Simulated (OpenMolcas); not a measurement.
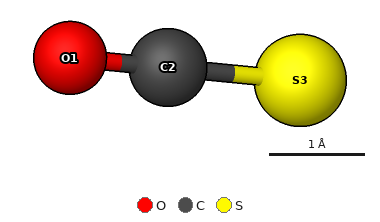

**Figure 1.** The structure as given in the input (ball-and-stick view, seen at a tilt; atoms are numbered from 1 in the order of the input). Bond lengths as drawn: C–O 1.15 Å and C–S 1.56 Å.

# Excited-state calculation, with input and output: COS (charge +1) (part 1 of 3)

COS, charge +1, multiplicity 2, computed with MC-PDFT (tOreLYP)/ANO-R2, sfX2C (OpenMolcas 26.06).

The geometry is that of the parent species in another charge or spin state. The geometry comes from this level: PBE0-D4/def2-TZVP.

Input:
```
&GATEWAY
  COORD
  3
  angstrom
  O        0.921990       0.684410       0.582150
  C        0.096740       0.071800       0.061080
  S       -1.018720      -0.756210      -0.643230
  BASIS=ANO-R2
  GROUP=NoSym
  RICD

&SEWARD
  GRIDINPUT
  Grid=UltraFine
  End of Grid

&RASSCF
  FILEORB=$CurrDir/step2.RasOrb
  SPIN=2
  NACTEL=7 0 0
  INACTIVE=11
  RAS2=7
  CIROOT=5 5 1
  ORBLISTING=Nothing
  ORBAPPEAR=Compact

&MCPDFT
  KSDFT=T:OreLYP
```

Run on 1 thread of Intel Xeon (Granite Rapids), 64 GiB of memory available, shared host.

Launch command:
```bash
export MOLCAS_MEM=1860
pymolcas step4.input > step4.log
```

Log:
```
--- Start Module: gateway ---

                                              &GATEWAY

                       available to each process: 1.9 GB of memory, 1 thread

++    Symmetry information:
      ---------------------

                    Character Table for C1

                             E
                    a        1  x, y, xy, Rz, z, xz, Ry, yz, Rx, I
--

++    Basis set information:
      ----------------------

      Basis set label: O.ANO-R...4S4P2D1F.

      Electronic valence basis set:
      ------------------
      Associated Effective Charge   8.000000 au
      Associated Actual Charge      8.000000 au
      Nuclear Model: Finite nucleus - Gaussian distribution
        Gaussian exponent, Xi/bohr**(-2):  5.86314E+08

      Shell  nPrim  nBasis  Cartesian Spherical Contaminant
         s      13       4        X
         p       8       4        X
         d       4       2                 X
         f       3       1                 X

      Basis set label: C.ANO-R...4S4P2D1F.

      Electronic valence basis set:
      ------------------
      Associated Effective Charge   6.000000 au
      Associated Actual Charge      6.000000 au
      Nuclear Model: Finite nucleus - Gaussian distribution
        Gaussian exponent, Xi/bohr**(-2):  6.80775E+08

      Shell  nPrim  nBasis  Cartesian Spherical Contaminant
         s      12       4        X
         p       7       4        X
         d       3       2                 X
         f       2       1                 X

      Basis set label: S.ANO-R...5S4P3D1F.

      Electronic valence basis set:
      ------------------
      Associated Effective Charge  16.000000 au
      Associated Actual Charge     16.000000 au
      Nuclear Model: Finite nucleus - Gaussian distribution
        Gaussian exponent, Xi/bohr**(-2):  4.04080E+08

      Shell  nPrim  nBasis  Cartesian Spherical Contaminant
         s      17       5        X
         p      11       4        X
         d       7       3                 X
         f       5       1                 X
--

++    Molecular structure info:
      -------------------------

                    ************************************************
                    **** Cartesian Coordinates / bohr, angstrom ****
                    ************************************************

     Center  Label                x              y              z                     x              y              z
        1      O1               1.742309       1.293347       1.100104              0.921990       0.684410       0.582150
        2      C2               0.182812       0.135682       0.115424              0.096740       0.071800       0.061080
        3      S3              -1.925102      -1.429030      -1.215529             -1.018720      -0.756210      -0.643230

                    ***************************************
                    *    InterNuclear Distances / bohr    *
                    ***************************************

               1 O1            2 C2            3 S3
    1 O1       0.000000
    2 C2       2.177570        0.000000
    3 S3       5.120878        2.943308        0.000000

                    *******************************************
                    *    InterNuclear Distances / angstrom    *
                    *******************************************

               1 O1            2 C2            3 S3
    1 O1       0.000000
    2 C2       1.152320        0.000000
    3 S3       2.709852        1.557531        0.000000

                    **************************************
                    *    Valence Bond Angles / degree    *
                    **************************************
                          Atom centers                 Phi
                      1 O1       2 C2       3 S3       180.00
--

            Nuclear Potential Energy             79.65499587 au

--- Stop Module: gateway /rc=_RC_ALL_IS_WELL_ ---
--- Module gateway spent 1 second ---

--- Start Module: seward ---

                                              &SEWARD

                       available to each process: 1.9 GB of memory, 1 thread

               SEWARD will generate:
                  Multipole Moment integrals up to order  2
                  Kinetic Energy integrals
                  Nuclear Attraction integrals (finite nuclei - Gaussian type)
                  One-Electron Hamiltonian integrals
                  Velocity integrals
                  Relativistic X2C integrals
                  Orbital angular momentum around ( -0.5251  -0.3898  -0.3315 )
                  Velocity quadrupole around ( -0.5251  -0.3898  -0.3315 )
                  Atomic mean-field integrals
                  RI decomposed two-electron repulsion integrals stored Cholesky style
                   - acCD auxiliary basis
                   - CD Threshold:   1.00E-04

                   Integrals are discarded if absolute value <: 1.00E-14
                   Integral cutoff threshold is set to       <: 1.00E-16

            Nuclear Potential Energy             79.65499587 au

      Basis set specifications :
      Symmetry species         a
      Basis functions          105

--- Stop Module: seward /rc=_RC_ALL_IS_WELL_ ---
--- Module seward spent 2 seconds ---

--- Start Module: rasscf ---

                                              &RASSCF

                       available to each process: 1.9 GB of memory, 1 thread

      Header of the ONEINT file:
      --------------------------

      OrdInt status: non-squared

      Cartesian coordinates in angstrom:
      -----------------------------------------------------
      No.  Label        X            Y            Z
      -----------------------------------------------------
       1   O1         0.92199000   0.68441000   0.58215000
       2   C2         0.09674000   0.07180000   0.06108000
       3   S3        -1.01872000  -0.75621000  -0.64323000
      -----------------------------------------------------
      Nuclear repulsion energy =   79.65499587

++    Wave function specifications:
      -----------------------------

      Number of closed shell electrons          22
      Number of electrons in active shells       7
      Max number of holes in RAS1 space          0
      Max nr of electrons in RAS3 space          0
      Number of inactive orbitals               11
      Number of active orbitals                  7
      Number of secondary orbitals              87
      Spin quantum number                      0.5
      State symmetry                             1
--

++    Orbital specifications:
      -----------------------

      Symmetry species                           1
                                                 a
      Frozen orbitals                            0
      Inactive orbitals                         11
      Active orbitals                            7
      RAS1 orbitals                              0
      RAS2 orbitals                              7
      RAS3 orbitals                              0
      Secondary orbitals                        87
      Deleted orbitals                           0
      Number of basis functions                105
--

++    CI expansion specifications:
      ----------------------------

      Number of CSFs                           784
      Number of determinants                  1225
      Number of root(s) required                 5
      Root chosen for geometry opt.              5
      CI roots used                              1     2     3     4     5
      weights                                0.200 0.200 0.200 0.200 0.200
      highest root included in the CI            5
      max. size of the explicit Hamiltonian    200
--

++    Optimization specifications:
      ----------------------------

      RASSCF algorithm: LK RI/DF
      Maximum number of macro iterations       200
      Maximum number of SX iterations          100
      Threshold for RASSCF energy            1.000E-08
      Threshold for max MO rotation          1.000E-01
      Threshold for max BLB element          1.000E-04
      Level shift parameter                  5.000E-01
      Make Quasi-Newton update
--

      The MO-coefficients are taken from the file:
      step2.RasOrb
      Title: RASSCF average (pseudo-natural) orbitals

      Total molecular charge    1.00

      ************************************************************************************************************************
      *                                            Wave function control section                                             *
      ************************************************************************************************************************

                                         RASSCF iterations: Energy and convergence statistics
                                         ----------------------------------------------------

          iter iter root      energy       change     param      element    value   shift minimum  type update hh:mm:ss
 Nr of preliminary CI iterations:   5
        1   1  101    0  -511.03222156    0.00E+00  -6.51E-02   14  27 1 -7.11E-02*  0.13   0.00    SX    NO    0:00:00
        2   5   11    0  -511.05927789   -2.71E-02*  3.62E-02    5  99 1  1.52E-02*  0.16   0.00    SX    NO    0:00:00
        3   3    7    0  -511.06065571   -1.38E-03* -1.68E-02   10  40 1 -6.78E-03*  0.16   0.00    SX    NO    0:00:00
        4   6    7    0  -511.06104694   -3.91E-04*  1.24E-02   11  17 1 -3.50E-03*  0.16   0.00    SX    NO    0:00:00
        5   6    6    0  -511.06119709   -1.50E-04*  1.76E-02   11  17 1 -3.65E-03*  0.16   2.50    LS   YES    0:00:00
        6   7    7    0  -511.06127226   -7.52E-05* -1.24E-02   10  40 1 -4.48E-03*  0.16   1.01    QN   YES    0:00:00
        7   7    6    0  -511.06137206   -9.98E-05* -9.11E-03   11  17 1 -1.69E-03*  0.16   1.17    QN   YES    0:00:00
        8   7    6    0  -511.06139235   -2.03E-05*  3.48E-03   11  30 1 -8.59E-04*  0.16   1.32    QN   YES    0:00:00
        9   7    6    0  -511.06140152   -9.16E-06*  1.04E-03   11  17 1  2.29E-04*  0.16   0.97    QN   YES    0:00:00
       10   5    6    0  -511.06140203   -5.09E-07*  2.63E-03   10  40 1 -8.06E-04*  0.16   1.29    QN   YES    0:00:00
       11   8    6    0  -511.06140085    1.18E-06*  1.28E-03    8  77 1 -4.75E-04*  0.16   0.30    LS   YES    0:00:00
       12   7    6    0  -511.06140224   -1.39E-06*  2.90E-04   10  40 1 -3.12E-04*  0.16   1.42    SX   YES    0:00:00
       13   6    5    0  -511.06140271   -4.72E-07*  7.61E-04   11  14 1  5.09E-05   0.16   1.07    QN   YES    0:00:00
       14   6    5    0  -511.06140278   -6.76E-08*  3.33E-05   10  40 1 -8.53E-05   0.16   0.79    QN   YES    0:00:00
       15   1    5    0  -511.06140280   -2.51E-08* -1.90E-04   10  40 1 -5.46E-05   0.16   1.26    QN   YES    0:00:00
       16   3    5    0  -511.06140279    1.19E-08* -7.71E-05   10  40 1  1.11E-04*  0.16   0.42    LS   YES    0:00:00
       17   1    4    0  -511.06140281   -1.74E-08* -1.16E-04   10  40 1  2.67E-05   0.16   2.50    LS   YES    0:00:00
       18   3    5    0  -511.06140280    5.12E-09  -5.64E-05   10  40 1 -7.40E-05   0.16   0.40    QN   YES    0:00:00
      Convergence after 18 iterations
       19   1    5    0  -511.06140281   -7.46E-09  -5.64E-05   10  40 1 -1.33E-05   0.16   0.40    QN   YES    0:00:00

      ************************************************************************************************************************
                                                      Wave function printout:
                       occupation of active orbitals, and spin coupling of open shells (u,d: Spin up or down)
      ************************************************************************************************************************

      Note: transformation to natural orbitals
      has been made, which may change the order of the CSFs.

      printout of CI-coefficients larger than  0.05 for root  1
      energy=    -511.196182
      conf/sym  1111111     Coeff  Weight
             1  222u000  -0.94454 0.89215
             4  u222000   0.11504 0.01323
            14  u22du00   0.13580 0.01844
            32  0222u00   0.06207 0.00385
            41  u22ud00   0.10119 0.01024
            48  u2u20d0  -0.05583 0.00312
            55  22u0ud0   0.06305 0.00398
            83  220u020  -0.09359 0.00876
           115  202u002  -0.05877 0.00345
           125  022u200  -0.12496 0.01562
           395  2uuu0dd  -0.05210 0.00271

      printout of CI-coefficients larger than  0.05 for root  2
      energy=    -511.165800
      conf/sym  1111111     Coeff  Weight
             2  22u2000  -0.96540 0.93199
             8  22udu00  -0.07223 0.00522
            18  22020u0   0.07273 0.00529
            35  22uud00  -0.06968 0.00486
            53  22u0200   0.09827 0.00966
            81  220udu0  -0.07255 0.00526
           143  u2ud200  -0.05828 0.00340
           168  2u020ud   0.05336 0.00285
           187  20u2002  -0.06051 0.00366
           197  02u2200  -0.09876 0.00975

      printout of CI-coefficients larger than  0.05 for root  3
      energy=    -511.046953
      conf/sym  1111111     Coeff  Weight
             1  222u000  -0.08499 0.00722
             4  u222000  -0.82312 0.67752
             5  2220u00   0.38318 0.14683
             9  22ud0u0  -0.15209 0.02313
            14  u22du00   0.17348 0.03009
            24  u2d20u0  -0.12383 0.01534
            31  ud2200u   0.05520 0.00305
            32  0222u00  -0.11655 0.01358
            36  22uu0d0   0.06638 0.00441
            41  u22ud00   0.05214 0.00272
            48  u2u20d0  -0.11308 0.01279
            71  u220200   0.13233 0.01751
           100  u2duud0  -0.05802 0.00337
           144  u2uddu0  -0.05363 0.00288
           173  u202020   0.08583 0.00737
           234  2200u20   0.05022 0.00252
           396  u2uudd0  -0.05174 0.00268

      printout of CI-coefficients larger than  0.05 for root  4
      energy=    -510.960012
      conf/sym  1111111     Coeff  Weight
             4  u222000   0.13209 0.01745
             5  2220u00   0.11577 0.01340
             9  22ud0u0  -0.65923 0.43458
            24  u2d20u0  -0.06842 0.00468
            36  22uu0d0  -0.65791 0.43285
            54  22u0du0  -0.05240 0.00275
            83  220u020   0.06079 0.00370
            99  u2dudu0   0.12802 0.01639
           141  2uud0ud   0.06706 0.00450
           144  u2uddu0  -0.09889 0.00978
           145  u2udud0  -0.09976 0.00995
           199  02u2ud0  -0.05642 0.00318
           313  02ud2u0   0.09229 0.00852
           468  02uu2d0   0.08189 0.00671
```

The OpenMolcas run behind this (3 atoms in its input) took 21 s of wall time on one thread of Intel Xeon 6975P-C (Granite Rapids). The machine was shared with other jobs.
